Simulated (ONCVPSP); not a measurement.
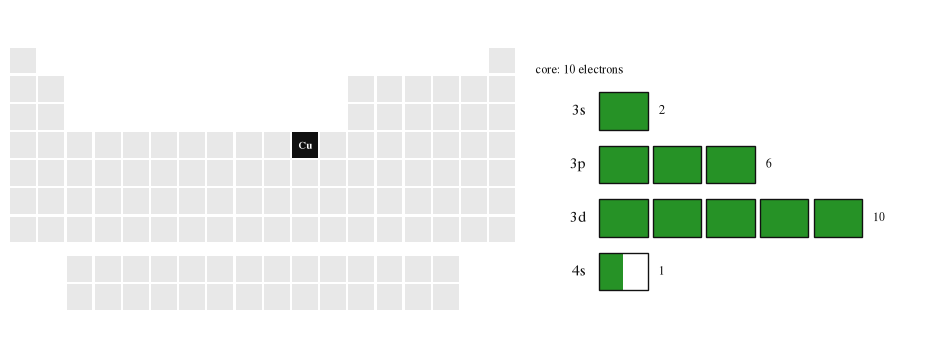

Fig. 1: Left, the place of copper in the periodic table; right, the valence shells of the reference configuration: a box for each of the 2l + 1 orbitals, shaded by the share of the shell that is filled, with the electron count at the right. The shells are those of the unaltered input.

# Run report: Cu, pseudopotential generation

Copper (Cu, Z = 29), core [Ne], reference valence 3s2 3p6 3d10 4s1, valence charge 19. (This line and the method describe the unaltered input from which the odd one was made.) Level asked for: ONCV potential, PBE, scalar-relativistic, made with ONCVPSP 4.0.1.

**The input**
```
# ATOM AND REFERENCE CONFIGURATION
# atsym  z   nc   nv     iexc    psfile
  Cu 29.00    3    4        4      upf
#
#   n    l    f
    1    0    2.00
    2    0    2.00
    2    1    6.00
    3    0    2.00
    3    1    6.00
    3    2   10.00
    4    0    1.00
#
# PSEUDOPOTENTIAL AND OPTIMIZATION
# lmax
    3
#
#   l,   rc,      ep,       ncon, nbas, qcut
    0    1.30    0.00    4   14   10.00
    1    1.15    0.00    4    8   11.80
    2    0.85    0.00    4    9   17.80
    3    1.25    0.13    4    8    8.70
#
# LOCAL POTENTIAL
# lloc, lpopt,  rc(5),   dvloc0
    4    3    0.65    0.00
#
# VANDERBILT-KLEINMAN-BYLANDER PROJECTORs
# l, nproj, debl
    0    3    1.40
    1    3    3.30
    2    2    1.60
    3    2    2.70
#
# MODEL CORE CHARGE
# icmod, fcfact, rcfact
    0    0.00    0.00
#
# LOG DERIVATIVE ANALYSIS
# epsh1, epsh2, depsh
   -6.00    5.00    0.04
#
# OUTPUT GRID
# rlmax, drl
    6.00    0.01
#
# TEST CONFIGURATIONS
# ncnf
    4
# nvcnf
#   n    l    f
    4
    3    0    2.00
    3    1    6.00
    3    2   10.00
    4    0    0.00
#
    4
    3    0    2.00
    3    1    6.00
    3    2    9.00
    4    0    0.00
#
    4
    3    0    2.00
    3    1    6.00
    3    2    8.00
    4    0    0.00
#
    4
    3    0    2.00
    3    1    6.00
    3    2    9.00
    4    0    2.00
#
```

Hardware: 1 CPU thread, shared host.

Launched with:
```bash
oncvpsp.x < Cu.dat > Cu.out
```

**Log (extracts)**
```
ONCVPSP  (Optimized Norm-Conservinng Vanderbilt PSeudopotential)
scalar-relativistic version 4.0.1

ONCVPSP  (Optimized Norm-Conservinng Vanderbilt PSeudopotential)
scalar-relativistic version 4.0.1 03/01/2019

While it is not required under the terms of the GNU GPL, it is
suggested that you cite D. R. Hamann, Phys. Rev. B 88, 085117 (2013)
in any publication utilizing these pseudopotentials.

test_data: must have ncon+2 <= nbas <= ncon+5, l=   0
ERROR: test_data found   1 ERROR; stopping
```

**What the run reported**

- outcome: refused by the program

**What went wrong**

This input holds a deliberate fault: nbas of l = 0 set to 14. The generator stopped with the message “test_data: must have ncon+2 <= nbas <= ncon+5, l= 0”.

Run time: the ONCVPSP run behind this lasted 0.02 s of wall time on one thread (processor not recorded).
